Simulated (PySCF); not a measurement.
## Sc⁻: atomic calculation

- system: Sc⁻, configuration 1s2 2s2 2p6 3s2 3p6 3d2 4s2, multiplicity 3.
- method: unrestricted r2SCAN, aug-cc-pwCVTZ-DK, spin-free X2C-1e, Gaussian nucleus (PySCF)

## The input
```python
from pyscf import gto, scf, dft, mp, cc
import basis_set_exchange as bse
mol = gto.M(atom="Sc 0 0 0", charge=-1, spin=2, symmetry="D2h",
            basis=gto.basis.parse(bse.get_basis("aug-cc-pwCVTZ-DK", elements=["Sc"], fmt="nwchem")),
            nucmod="G")
mf = dft.UKS(mol, xc="R2SCAN").sfx2c1e()
mf.irrep_nelec = {'Ag': (5, 4), 'B1g': (1, 0), 'B1u': (2, 2), 'B2u': (2, 2), 'B3u': (2, 2)}
mf.kernel()
```

The script is an equivalent of what the driver set up; the driver started from orbitals of its own, so the log can be shorter than this script's would be, and it computed the properties (radii, ⟨L²⟩, response) afterwards. It held the occupations shell by shell, which the script's counts by irreducible representation don't always enforce.

## Log (extracts)
```
damping factor = 0
level_shift factor = 0
DIIS = <class 'pyscf.scf.diis.CDIIS'>
diis_start_cycle = 1
diis_space = 10
diis_damp = 0
SCF conv_tol = 1e-09
SCF conv_tol_grad = None
number electrons alpha = 12  beta = 10
XC functionals = R2SCAN
    J. W. Furness, A. D. Kaplan, J. Ning, J. P. Perdew, and J. Sun.,  J. Phys. Chem. Lett. 11, 8208-8215 (2020)
    J. W. Furness, A. D. Kaplan, J. Ning, J. P. Perdew, and J. Sun.,  J. Phys. Chem. Lett. 11, 9248-9248 (2020)
    J. W. Furness, A. D. Kaplan, J. Ning, J. P. Perdew, and J. Sun.,  J. Phys. Chem. Lett. 11, 8208-8215 (2020)
    J. W. Furness, A. D. Kaplan, J. Ning, J. P. Perdew, and J. Sun.,  J. Phys. Chem. Lett. 11, 9248-9248 (2020)
cycle= 1 E= -764.1494916825  delta_E= -0.0162  |g|= 0.031  |ddm|= 3.96
cycle= 2 E= -764.148802955807  delta_E= 0.000689  |g|= 0.0558  |ddm|= 0.52
cycle= 3 E= -764.150517300796  delta_E= -0.00171  |g|= 0.0308  |ddm|= 0.232
cycle= 4 E= -764.151482836436  delta_E= -0.000966  |g|= 0.00421  |ddm|= 0.221
cycle= 5 E= -764.151479240605  delta_E= 3.6e-06  |g|= 0.0135  |ddm|= 0.133
cycle= 6 E= -764.151673349433  delta_E= -0.000194  |g|= 0.000787  |ddm|= 0.117
cycle= 7 E= -764.151674335266  delta_E= -9.86e-07  |g|= 0.000461  |ddm|= 0.0238
cycle= 8 E= -764.151675090454  delta_E= -7.55e-07  |g|= 0.000129  |ddm|= 0.0272
cycle= 9 E= -764.15167531504  delta_E= -2.25e-07  |g|= 0.000101  |ddm|= 0.0171
cycle= 10 E= -764.151674990978  delta_E= 3.24e-07  |g|= 0.000135  |ddm|= 0.0263
cycle= 11 E= -764.151674311994  delta_E= 6.79e-07  |g|= 0.000142  |ddm|= 0.104
cycle= 12 E= -764.151674347938  delta_E= -3.59e-08  |g|= 3.38e-05  |ddm|= 0.00569
cycle= 13 E= -764.151674304021  delta_E= 4.39e-08  |g|= 4.99e-05  |ddm|= 0.0326
cycle= 14 E= -764.151674307085  delta_E= -3.06e-09  |g|= 5.69e-06  |ddm|= 0.00206
cycle= 15 E= -764.151674307062  delta_E= 2.33e-11  |g|= 1.63e-06  |ddm|= 0.00101
converged SCF energy = -764.151674307062  <S^2> = 2.0418359  2S+1 = 3.0277622
```

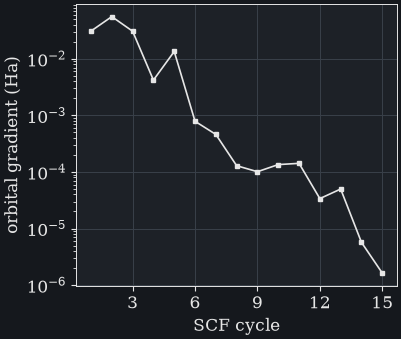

Fig. 1: Convergence: orbital gradient against the SCF cycle. The residual comes down, with one marked jump up, by a factor of about 3, at step 5. It goes from 0.031 to 1.6×10⁻⁶ in 15 steps.

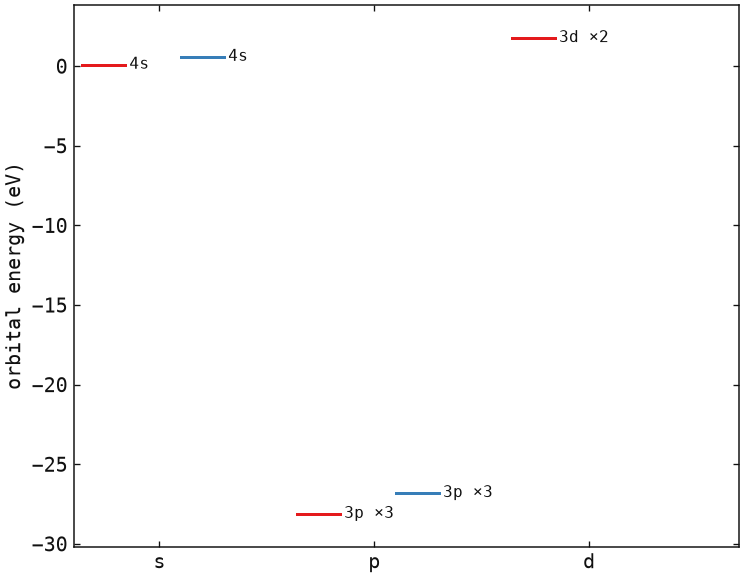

Fig. 2: Orbital energies of the mean field, from the top down to −28.1 eV, by angular momentum, α spin at the left of each column and β at the right; ×n counts the orbitals under one label. The highest filled orbital is 3d α at 1.77 eV, the lowest empty one p α at 1.81 eV. A filled level above zero isn't a property of the atom (see the remarks).

## Results in brief

```
      quantity                                        value
       outcome  converged; a filled orbital lies above zero
  total energy                          −764.151674 hartree
          ⟨S²⟩                                        2.042
          ⟨L²⟩                                        12.04
SCF iterations                                           15
      hardware                    1 CPU thread, shared host
      CPU time                       20 s (integrals apart)
```

## Notes

The highest filled orbital (3d, 1.77 eV) lies above zero. That is common for anions, where the functional's self-interaction leaves the outer electrons unbound; only the finite basis holds them, so such levels depend on it.
